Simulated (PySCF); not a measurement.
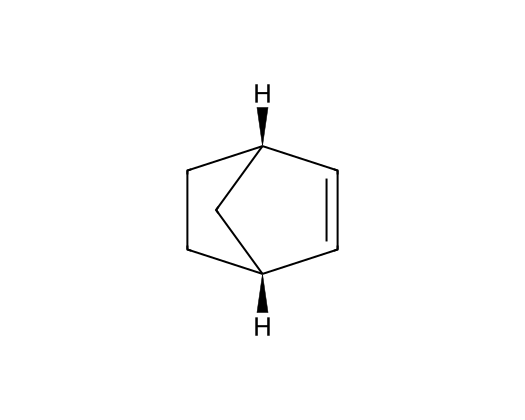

A structural formula.

Give its SMILES.

C1=C[C@H]2CC[C@@H]1C2

What is the molecular formula?

C7H10.

An optimisation with PBE0-D3(BJ)/def2-SVP gave a structure of which point group?

Cs.

The parts below concern this one geometry. Atoms keep their numbers from picture to picture. The computed structure is the end point of a PBE0-D3(BJ)/def2-SVP optimisation. No frequency run is at hand to confirm it as a minimum.

Shape

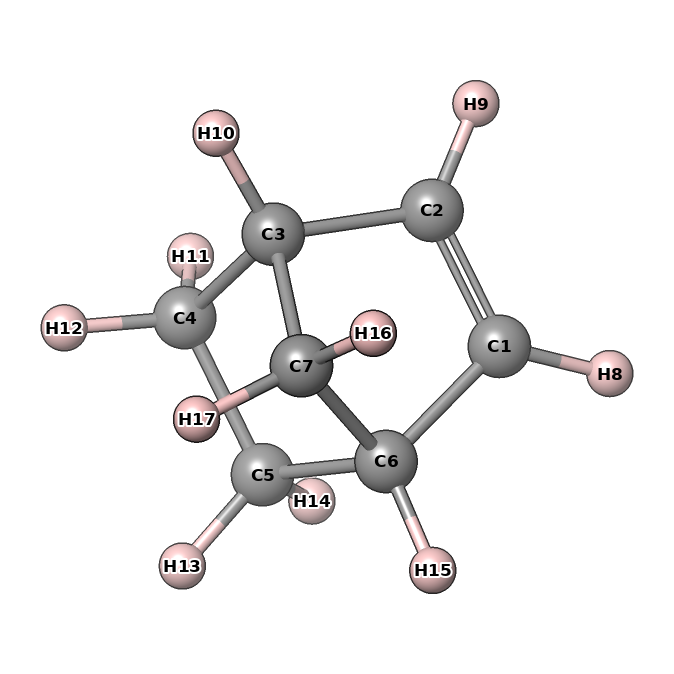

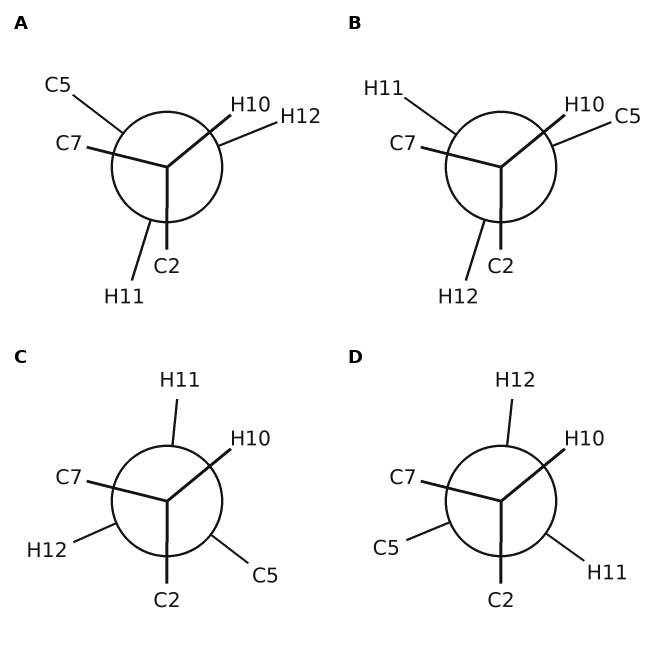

Atoms fade into the background with distance from the viewer. Bonds that would overlap in a projection are set slightly apart. No frequency run is at hand to confirm it as a minimum.

Which Newman projection shows the view along C3–C4, with C3 in front?

D. The torsion angle C7–C3–C4–C5 is −37°, synclinal (gauche).

NMR shielding

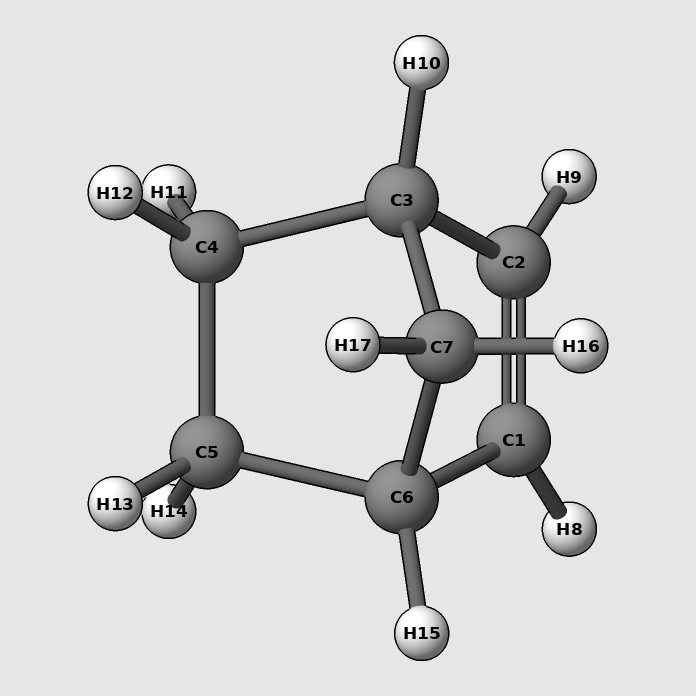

The questions are on isotropic NMR shieldings of the H atoms. No frequency run is at hand to confirm it as a minimum. Level of theory: GIAO PBE0/pcSseg-1 NMR shielding, non-relativistic, gas phase (PySCF 2.14.0).

Which H atom is the most shielded (lowest chemical shift)?

H11, H14 (30.35 to 30.36 ppm).

Which H atom is the least shielded (highest chemical shift)?

H8, H9 (24.99 to 25.00 ppm).

How wide is the range of H shifts?

5.37 ppm.

List the isotropic NMR shieldings of the H atoms.

```
atom  σ (ppm)
  H8    24.99
  H9    25.00
 H10    28.63
 H11    30.36
 H12    29.66
 H13    29.66
 H14    30.35
 H15    28.63
 H16    29.99
 H17    30.31
```

Electronic properties

No frequency run is at hand to confirm it as a minimum. Method: B3LYP/pcJ-1, gas phase (PySCF 2.14.0).

What is the HOMO energy (Kohn–Sham orbital)?

−6.59 eV.

What is the dipole moment?

0.33 D.

What is the HOMO–LUMO gap?

6.82 eV.

Bond orders

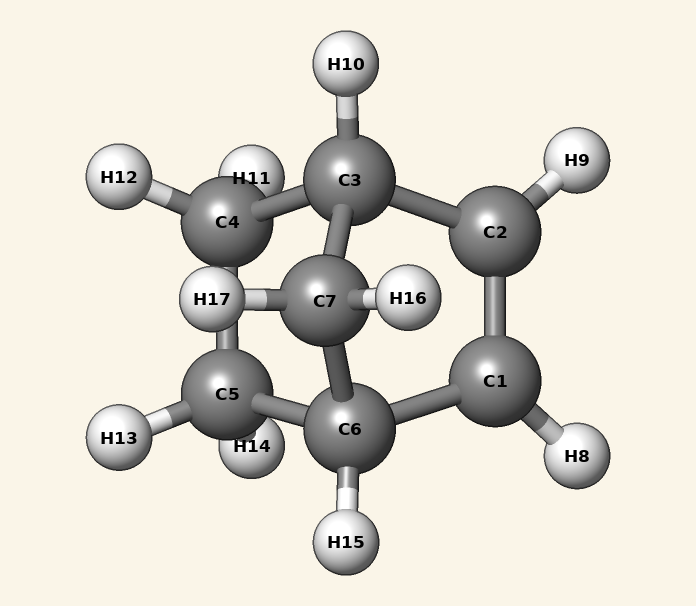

Every bond is drawn as one stick. No frequency run is at hand to confirm it as a minimum. Method: PBE0/pcSseg-1 (PySCF 2.14.0).

Which bond has the highest Mayer bond order?

C1–C2, 1.84, at a length of 1.341 Å.

List the Mayer bond orders of C1–C2, C1–C6, C1–H8, C4–C5, C3–C4, C4–H12, C4–H11, C3–C7, C3–H10, C7–H16, C7–H17 (one bond of each equivalent set).

| bond | Mayer order | length (Å) |
| --- | --- | --- |
| C1–C2 | 1.84 | 1.341 |
| C1–C6 | 0.98 | 1.514 |
| C1–H8 | 0.99 | 1.092 |
| C4–C5 | 1.01 | 1.549 |
| C3–C4 | 0.98 | 1.556 |
| C4–H12 | 0.95 | 1.101 |
| C4–H11 | 0.95 | 1.099 |
| C3–C7 | 0.96 | 1.536 |
| C3–H10 | 0.98 | 1.098 |
| C7–H16 | 0.96 | 1.100 |
| C7–H17 | 0.96 | 1.102 |

Ring current

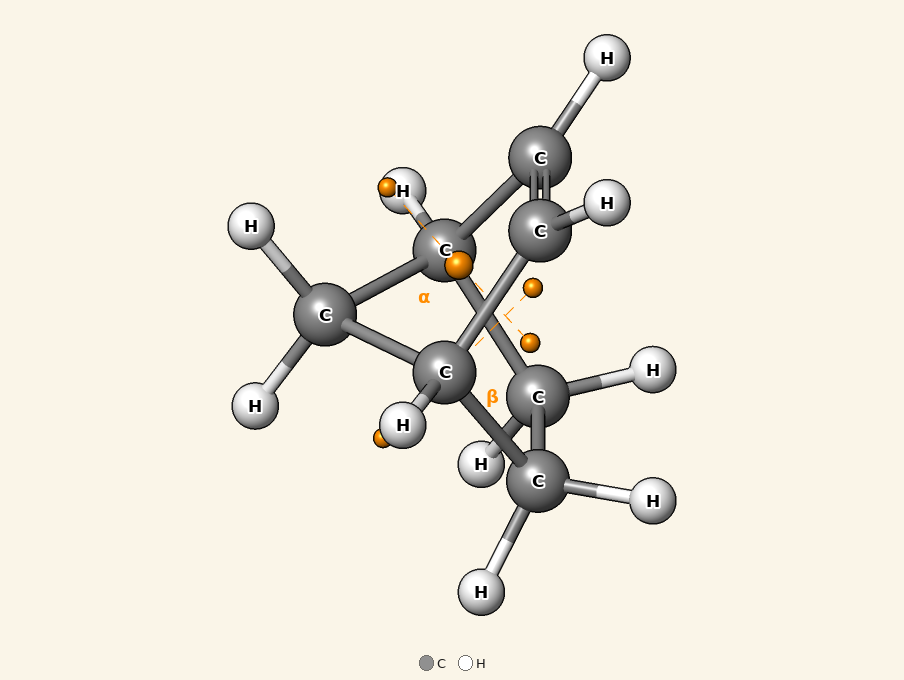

The small points mark where nucleus-independent chemical shifts (NICS) were computed: at the centre of each lettered ring and 1 Å above and below it. No frequency run is at hand to confirm it as a minimum. Level of theory: GIAO PBE0/pcSseg-1 NMR shielding, non-relativistic, gas phase (PySCF 2.14.0).

Give NICS(0), NICS(1) and the out-of-plane component NICS(1)zz for each ring (means of the two sides).

```tsv
ring	members	NICS(0)	NICS(1)	NICS(1)zz
α	C5	−7.0	−7.8	−9.8
β	C5	−8.8	−6.9	−11.0
```

Values in ppm.

Wall-clock times with 17 atoms in the input: PBE0/pcSseg-1 NMR shielding, 19 s; PBE0-D3(BJ)/def2-SVP geometry optimisation, 25 s; B3LYP/pcJ-1 indirect spin-spin coupling, 42 s. They ran on one thread (processor not recorded). The times give a sense of scale, and aren't a controlled comparison.
